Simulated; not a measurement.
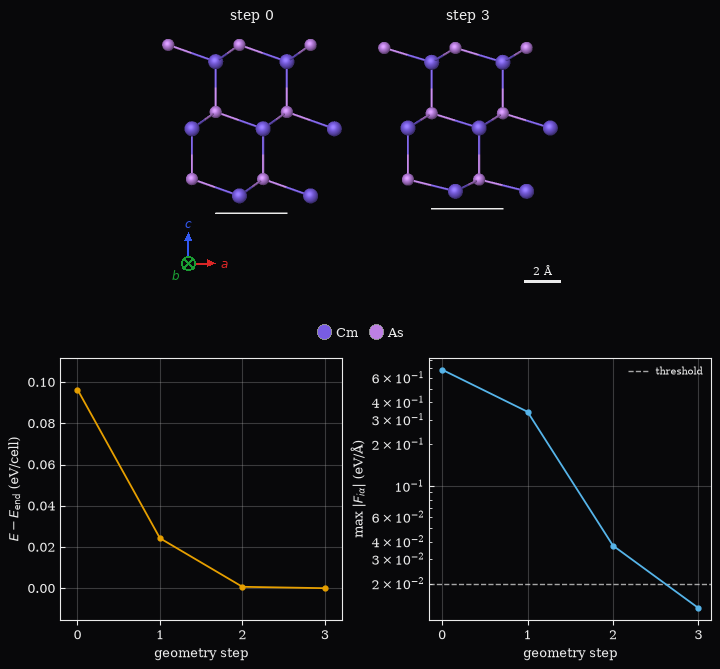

First and last geometry of a relaxation of a slab of composition CmAs (cut from the F-43m phase), with the history of the run. The picture is a ball-and-stick view of the cell of the calculation, outlined in the plane, without the vacuum, seen along the b axis.

The slab is the (1 1 1) face of CmAs.

Theory: DFT PBE+U, scalar-relativistic, plane waves, PAW.

Input
```yaml
crystal:
  lattice:
    - [4.6826109573, 0.0, 0.0]
    - [-2.3413054787, 4.0552600451, 0.0]
    - [0.0, 0.0, 23.6025056321]
  atoms:
    - { symbol: Cm, position: [0.3333333333, 0.6666666667, 0.317762873], spin: 7.49 }
    - { symbol: As, position: [0.6666666667, 0.3333333333, 0.3582600123] }
    - { symbol: Cm, position: [0.6666666667, 0.3333333333, 0.4797514303], spin: 7.49 }
    - { symbol: As, position: [0.0, 0.0, 0.5202485697] }
    - { symbol: Cm, position: [0.0, 0.0, 0.6417399877], spin: 7.49 }
    - { symbol: As, position: [0.3333333333, 0.6666666667, 0.682237127] }
basis:
  ecutwfc: 420
kpoints:
  mp_grid: { grid: [6, 6, 1] }
hamiltonian:
  xc: pbe
  hubbard: { sites: [{ species: Cm, l: f, u_eff: 4.0 }] }
scf:
  occupations: { method: gaussian, width: 0.05 }
  lower_state_search: "off"
output:
  forces: true
  eigenvalues: true
  populations: true
  write_density: true
  write_potential: true
  elf: true
  volumetric_format: npy
magnetization:
  spin_polarized: true
relax:
  adjacent_minimum: "off"
  f_tol: 0.02
  max_steps: 60
efield:
  axis: 3
  dipole_correction: true
  ramp_width: 0.04
checkpoint:
  read: start.run
  write: ck
  compress: false
  write_wavefunctions: false
  write_every: 100000
```

Run as
```bash
dft run input.yaml --threads 4 --pin off --max-ram 10240MiB --backend cpu --events-out ev --progress --plain --runs-dir out
```

**Read the history and describe the run.**

It converged. Over 3 geometry steps the energy falls by 96.4 meV per cell of the calculation. The largest force component goes from 0.68 to 0.013 eV/Å. The atom that moves furthest relative to the structure's centre is Cm1 (0.26 Å along the normal (+c)). By element the largest moves are Cm 0.26 Å, As 0.17 Å. The cell stays as it was. Some distances before and after: Cm1–As2 2.868 → 2.785 Å, As2–Cm3 2.868 → 2.938 Å, Cm5–As6 2.868 → 2.824 Å, Cm3–As4 2.868 → 2.831 Å. Bond angles that change, for instance: Cm1–As2–Cm3 109.5° → 103.9°, Cm1–As2–Cm1 109.5° → 114.4°, As2–Cm1–As2 109.5° → 114.4°. The run may lie on a higher electronic state than the lowest, so the end point isn't shown to be the ground-state structure.

Cost: the PBE+U relaxation behind this (6 atoms in its input) took 64 s of wall time on 4 threads of AMD EPYC 7R43 (Zen 3), with a peak memory of 1.3 GiB. The host was shared with other jobs. The program was a development build.
